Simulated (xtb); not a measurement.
Run report: C$_{3}$H$_{6}$OSi, geometry relaxation (part 1 of 4)

System: C$_{3}$H$_{6}$OSi, SMILES C=C1OC1[SiH3].
Method: GFN2-xTB (xtb 6.7.1).

The geometry: force field.

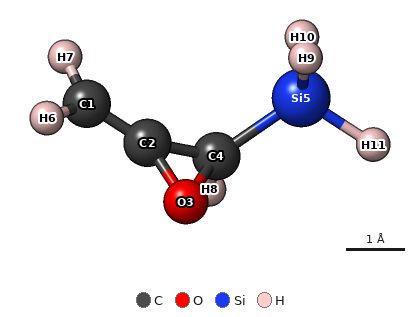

The starting structure (ball-and-stick view, seen at a tilt; atoms are numbered from 1 in the order of the input). Bond lengths as drawn: C–C 1.27 to 1.42 Å, C–H 1.09 to 1.15 Å, C–O 1.33 to 1.58 Å, C–Si 1.79 Å and H–Si 1.46 to 1.55 Å.

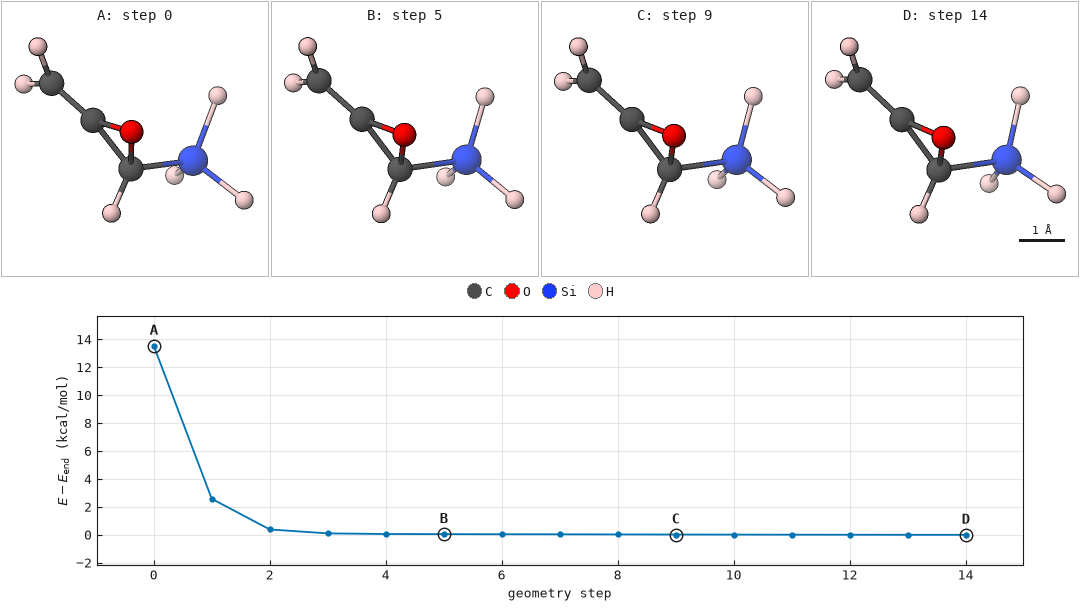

Frames of the relaxation (ball-and-stick view, seen at a tilt) above the curves, on which the letters mark them (steps are counted from 0).

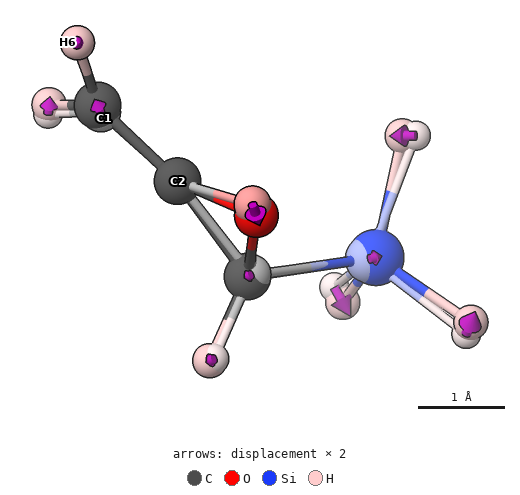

Start (faint) and end (solid) with the displacements as pink arrows, magnified 2 times (ball-and-stick view, seen at a tilt). The two geometries are laid on each other by the best rigid fit. The largest moves after the best rigid fit, 0.21 Å, are those of H10 and H11. By element the largest moves are H 0.21 Å, O 0.18 Å, C 0.11 Å, Si 0.09 Å. Distances before and after: O3–C4 1.580 → 1.457 Å, C4–Si5 1.787 → 1.894 Å, Si5–H9 1.548 → 1.460 Å, C1–H6 1.146 → 1.075 Å. Among the angles that change: O3–C2–C4 70.2° → 63.1°, C2–C1–H7 125.2° → 120.4°, H9–Si5–H11 106.4° → 111.2°. The energy falls by 13.5 kcal/mol in 14 geometry steps. (Atoms are counted from 1 in the order of the input.)

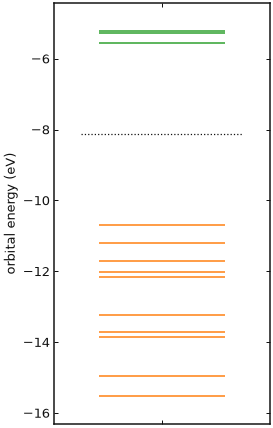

Orbital energies near the frontier; the dotted line parts filled from empty levels, and levels within 0.02 eV of each other stand side by side. Highest filled −10.70 eV, lowest empty −5.55 eV, 5.15 eV apart.

The input and output of the run follow.

Input file (geom.xyz):
```
11

C     -1.07090     1.72390    -0.47570
C     -0.94210     0.50100    -0.17510
O     -1.48990    -0.39260     0.63660
C     -0.25540    -0.73450    -0.28850
Si     1.32580    -1.04800     0.48210
H     -1.88160     2.37190     0.01120
H     -0.49020     2.25170    -1.24510
H     -0.54470    -1.34530    -1.14150
H      1.56090    -0.15210     1.72290
H      2.41090    -0.77650    -0.45780
H      1.44260    -2.45650     0.95160
```

Command:
```bash
xtb geom.xyz -c 0 --opt --json -P 1 > geom.out 2> xtb.err
```

The program's output:
```
* xtb version 6.7.1
   ID    Z sym.   atoms
    1    6 C      1, 2, 4
    2    8 O      3
    3   14 Si     5
    4    1 H      6-11

           -------------------------------------------------
          |                Calculation Setup                |
           -------------------------------------------------

          program call               : xtb geom.xyz -c 0 --opt --json -P 1
          coordinate file            : geom.xyz
          omp threads                :                     1

           -------------------------------------------------
          |                 G F N 2 - x T B                 |
           -------------------------------------------------

      * Hamiltonian:
        H0-scaling (s, p, d)           1.850000    2.230000    2.230000
        zeta-weighting                 0.500000
      * Dispersion:
        s8                             2.700000
        a1                             0.520000
        a2                             5.000000
        s9                             5.000000
      * Repulsion:
        kExp                           1.500000    1.000000
        rExp                           1.000000
      * Coulomb:
        alpha                          2.000000
        third order                    shell-resolved
        anisotropic                    true
        a3                             3.000000
        a5                             4.000000
        cn-shift                       1.200000
        cn-exp                         4.000000
        max-rad                        5.000000

          ...................................................
          :                      SETUP                      :
          :.................................................:
          :  # basis functions                  32          :
          :  # atomic orbitals                  31          :
          :  # shells                           17          :
          :  # electrons                        28          :
          :  max. iterations                   250          :
          :  Hamiltonian                  GFN2-xTB          :
          :  restarted?                      false          :
          :  GBSA solvation                  false          :
          :  PC potential                    false          :
          :  electronic temp.          300.0000000     K    :
          :  accuracy                    1.0000000          :
          :  -> integral cutoff          0.2500000E+02      :
          :  -> integral neglect         0.1000000E-07      :
          :  -> SCF convergence          0.1000000E-05 Eh   :
          :  -> wf. convergence          0.1000000E-03 e    :
          :  Broyden damping             0.4000000          :
          :  net charge                          0          :
          :  unpaired electrons                  0          :
          ...................................................

 iter      E             dE          RMSdq      gap      omega  full diag
   1    -15.2979089 -0.152979E+02  0.598E+00    5.28       0.0  T
   2    -15.3878541 -0.899452E-01  0.314E+00    4.43       1.0  T
   3    -15.3883906 -0.536557E-03  0.193E+00    5.05       1.0  T
   4    -15.3933022 -0.491153E-02  0.118E+00    4.87       1.0  T
   5    -15.3948902 -0.158807E-02  0.443E-01    4.90       1.0  T
   6    -15.3949512 -0.609389E-04  0.153E-01    4.87       1.0  T
   7    -15.3950212 -0.700235E-04  0.626E-02    4.84       1.0  T
   8    -15.3950236 -0.241908E-05  0.106E-02    4.85       2.8  T
   9    -15.3950238 -0.227471E-06  0.827E-03    4.85       3.6  T
  10    -15.3950240 -0.165967E-06  0.224E-03    4.85      13.4  T
  11    -15.3950240  0.539488E-08  0.169E-03    4.85      17.8  T
  12    -15.3950240 -0.953572E-08  0.207E-04    4.85     145.6  T
  13    -15.3950240 -0.355982E-11  0.105E-04    4.85     286.9  T

   *** convergence criteria satisfied after 13 iterations ***

         #    Occupation            Energy/Eh            Energy/eV
      -------------------------------------------------------------
         1        2.0000           -0.7504218             -20.4200
       ...           ...                  ...                  ...
         8        2.0000           -0.5120227             -13.9328
         9        2.0000           -0.4825605             -13.1311
        10        2.0000           -0.4505731             -12.2607
        11        2.0000           -0.4388904             -11.9428
        12        2.0000           -0.4325343             -11.7699
        13        2.0000           -0.4283698             -11.6565
        14        2.0000           -0.3982098             -10.8358 (HOMO)
        15                         -0.2198281              -5.9818 (LUMO)
        16                         -0.2033513              -5.5335
        17                         -0.1899705              -5.1694
        18                         -0.1675493              -4.5592
        19                         -0.1624564              -4.4207
       ...                                ...                  ...
        31                          0.9709238              26.4202
      -------------------------------------------------------------
                  HL-Gap            0.1783817 Eh            4.8540 eV
             Fermi-level           -0.3090189 Eh           -8.4088 eV

 SCC (total)                   0 d,  0 h,  0 min,  0.006 sec
 SCC setup                      ...        0 min,  0.000 sec (  1.209%)
 Dispersion                     ...        0 min,  0.000 sec (  0.966%)
 classical contributions        ...        0 min,  0.000 sec (  0.157%)
 integral evaluation            ...        0 min,  0.001 sec ( 12.495%)
 iterations                     ...        0 min,  0.003 sec ( 59.901%)
 molecular gradient             ...        0 min,  0.001 sec ( 23.675%)
 printout                       ...        0 min,  0.000 sec (  1.342%)

         :::::::::::::::::::::::::::::::::::::::::::::::::::::
         ::                     SUMMARY                     ::
         :::::::::::::::::::::::::::::::::::::::::::::::::::::
         :: total energy             -15.185623398895 Eh    ::
         :: gradient norm              0.154080391212 Eh/a0 ::
         :: HOMO-LUMO gap              4.854012225758 eV    ::
         ::.................................................::
         :: SCC energy               -15.395018725911 Eh    ::
         :: -> isotropic ES            0.033227690082 Eh    ::
         :: -> anisotropic ES          0.002159138186 Eh    ::
         :: -> anisotropic XC          0.004985410975 Eh    ::
         :: -> dispersion             -0.006379279454 Eh    ::
         :: repulsion energy           0.209395327016 Eh    ::
         :: add. restraining           0.000000000000 Eh    ::
         :: total charge              -0.000000000000 e     ::
         :::::::::::::::::::::::::::::::::::::::::::::::::::::

      -----------------------------------------------------------
     |                   =====================                   |
     |                        A N C O P T                        |
     |                   =====================                   |
     |               Approximate Normal Coordinate               |
     |                Rational Function Optimizer                |
      -----------------------------------------------------------

          ...................................................
          :                      SETUP                      :
          :.................................................:
          :   optimization level            normal          :
          :   max. optcycles                   200          :
          :   ANC micro-cycles                  20          :
          :   degrees of freedom                27          :
          :.................................................:
          :   RF solver                   davidson          :
          :   write xtbopt.log                true          :
          :   linear?                        false          :
          :   energy convergence         0.5000000E-05 Eh   :
          :   grad. convergence          0.1000000E-02 Eh/α :
          :   maximum RF displ.          1.0000000          :
          :   Hlow (freq-cutoff)         0.1000000E-01      :
          :   Hmax (freq-cutoff)         5.0000000          :
          :   S6 in model hess.         20.0000000          :
          ...................................................

generating ANC from exact Hessian ...
Using Lindh-Hessian (1995)
 Shifting diagonal of input Hessian by    7.7098153261992673E-003
 Lowest  eigenvalues of input Hessian
    0.000000    0.000000    0.000000    0.000000    0.000000    0.000000
    0.010000    0.010664    0.013206    0.019396    0.022301    0.027066
    0.028720    0.030418    0.042846    0.054065    0.070849    0.102708
 Highest eigenvalues
    0.809300    1.126220    1.193377    1.361441    1.681672    2.580634

........................................................................
.............................. CYCLE    1 ..............................
........................................................................

 iter      E             dE          RMSdq      gap      omega  full diag
   1    -15.3950240 -0.153950E+02  0.208E-05    4.85       0.0  T
   2    -15.3950240 -0.102673E-11  0.102E-05    4.85    2963.0  T
   3    -15.3950240 -0.799361E-13  0.593E-06    4.85    5087.4  T
     SCC iter.                  ...        0 min,  0.001 sec
     gradient                   ...        0 min,  0.001 sec
 * total energy  :   -15.1856234 Eh     change       -0.4301803E-10 Eh
   gradient norm :     0.1540807 Eh/α   predicted     0.0000000E+00 (-100.00%)
   displ. norm   :     0.2553798 α      lambda       -0.2616832E-01
   maximum displ.:     0.1334885 α      in ANC's #9, #22, #19, ...

........................................................................
.............................. CYCLE    2 ..............................
........................................................................

 iter      E             dE          RMSdq      gap      omega  full diag
   1    -15.3981835 -0.153982E+02  0.700E-01    5.15       0.0  T
   2    -15.3983061 -0.122651E-03  0.438E-01    5.13       1.0  T
   3    -15.3981748  0.131304E-03  0.160E-01    5.09       1.0  T
   4    -15.3983304 -0.155607E-03  0.685E-02    5.10       1.0  T
   5    -15.3983456 -0.151743E-04  0.273E-02    5.10       1.1  T
   6    -15.3983459 -0.259635E-06  0.597E-03    5.10       5.0  T
   7    -15.3983459 -0.161142E-07  0.410E-03    5.10       7.4  T
   8    -15.3983459 -0.180437E-07  0.184E-03    5.10      16.4  T
   9    -15.3983459 -0.139784E-08  0.615E-04    5.10      49.0  T
  10    -15.3983459 -0.455708E-09  0.267E-04    5.10     113.0  T
     SCC iter.                  ...        0 min,  0.002 sec
     gradient                   ...        0 min,  0.001 sec
 * total energy  :   -15.2030976 Eh     change       -0.1747421E-01 Eh
   gradient norm :     0.0578392 Eh/α   predicted    -0.1393750E-01 ( -20.24%)
   displ. norm   :     0.1548806 α      lambda       -0.6492314E-02
   maximum displ.:     0.0893261 α      in ANC's #22, #3, #5, ...

........................................................................
.............................. CYCLE    3 ..............................
........................................................................

 iter      E             dE          RMSdq      gap      omega  full diag
   1    -15.4039292 -0.154039E+02  0.359E-01    5.08       0.0  T
   2    -15.4039899 -0.606609E-04  0.231E-01    5.10       1.0  T
   3    -15.4039297  0.602163E-04  0.133E-01    5.09       1.0  T
   4    -15.4040166 -0.869647E-04  0.419E-02    5.09       1.0  T
   5    -15.4040199 -0.328432E-05  0.175E-02    5.09       1.7  T
   6    -15.4040201 -0.156528E-06  0.821E-03    5.09       3.7  T
   7    -15.4040202 -0.107354E-06  0.343E-03    5.09       8.8  T
   8    -15.4040202 -0.713182E-08  0.949E-04    5.09      31.8  T
   9    -15.4040202 -0.459538E-09  0.360E-04    5.09      83.9  T
     SCC iter.                  ...        0 min,  0.002 sec
     gradient                   ...        0 min,  0.001 sec
 * total energy  :   -15.2065970 Eh     change       -0.3499366E-02 Eh
   gradient norm :     0.0206289 Eh/α   predicted    -0.3324026E-02 (  -5.01%)
   displ. norm   :     0.0915544 α      lambda       -0.7779651E-03
   maximum displ.:     0.0580846 α      in ANC's #4, #1, #3, ...

........................................................................
.............................. CYCLE    4 ..............................
........................................................................
```

Run time: the xtb run behind this (11 atoms in its input) took 0.09 s (wall time) on one thread of Arm Neoverse V1. The host was shared, so the time is rough.
